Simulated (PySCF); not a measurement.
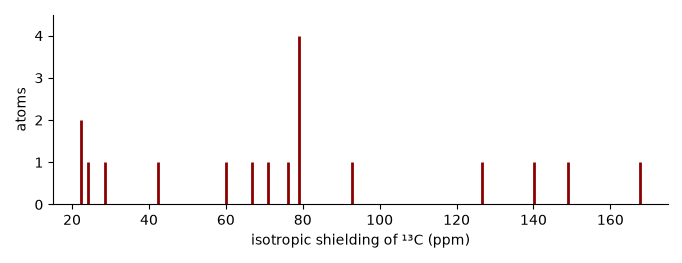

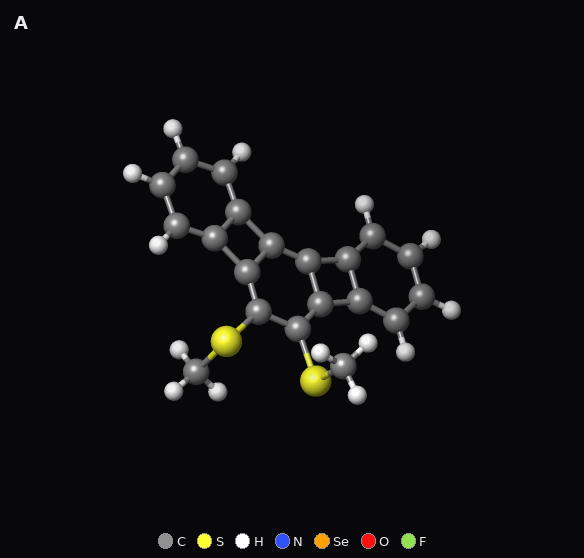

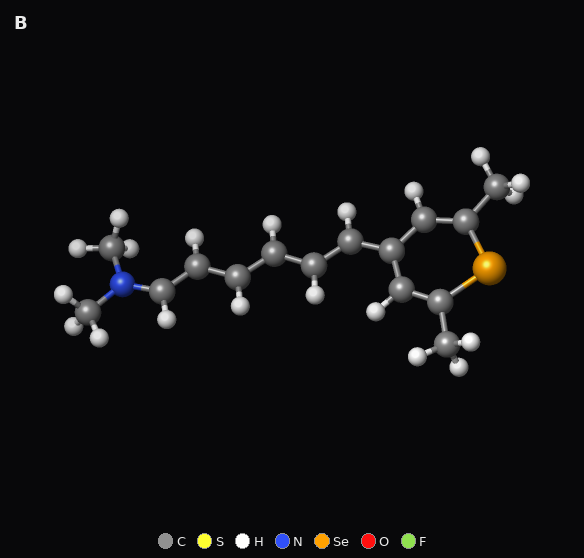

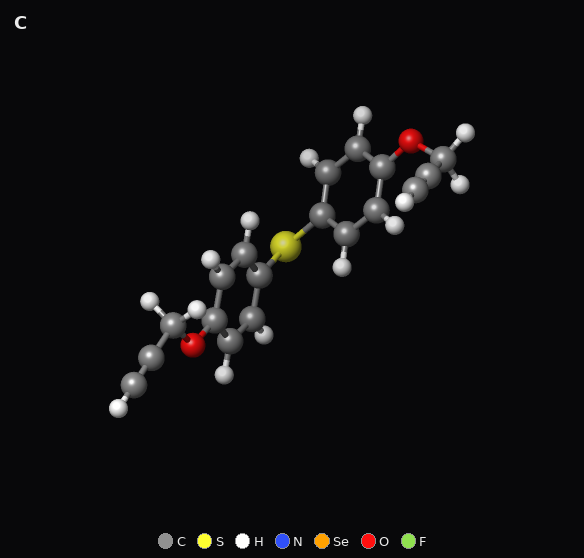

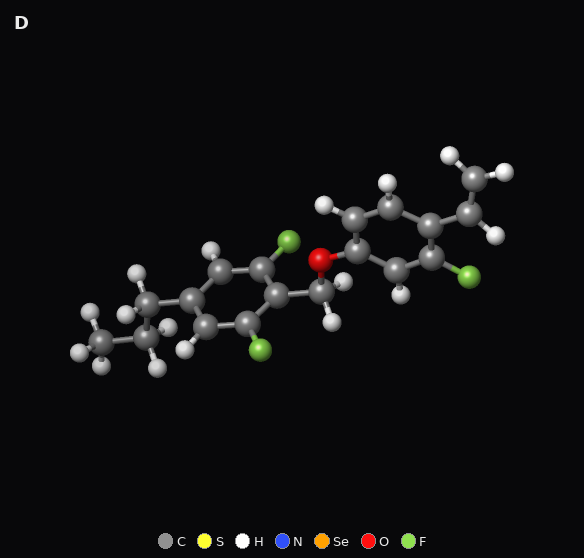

The sticks are computed shieldings of one of the molecules, for one fixed geometry (GFN2-xTB) with near-equal lines merged to their mean. Low shielding means a high chemical shift. Method: GIAO KT2/pcSseg-1 NMR shielding, non-relativistic, gas phase (PySCF 2.14.0).

### Which molecule gives this pattern?

D, `C=Cc1ccc(OCc2c(F)cc(CCC)cc2F)cc1F`. Its 18 C atoms give lines at 22.4 (2 atoms), 24.0, 28.7, 42.3, 60.1, 66.9, 70.8, 76.2, 79.0 (4 atoms), 92.9, 126.7, 140.2, 149.0, 167.6 ppm.

The geometry is semi-empirical. Around Se such bond lengths and angles can be off by a tenth of an ångström or more and by several degrees, and values that hang on the shape move with them.

Time and hardware: 4 timed runs behind this (KT2/pcSseg-1 NMR shielding; inputs of 35 to 39 atoms) took 33 to 92 s of wall time each, on one thread of various AMD EPYC, Arm Neoverse and Intel Xeon processors. The hosts were shared with other jobs, which can slow a run.
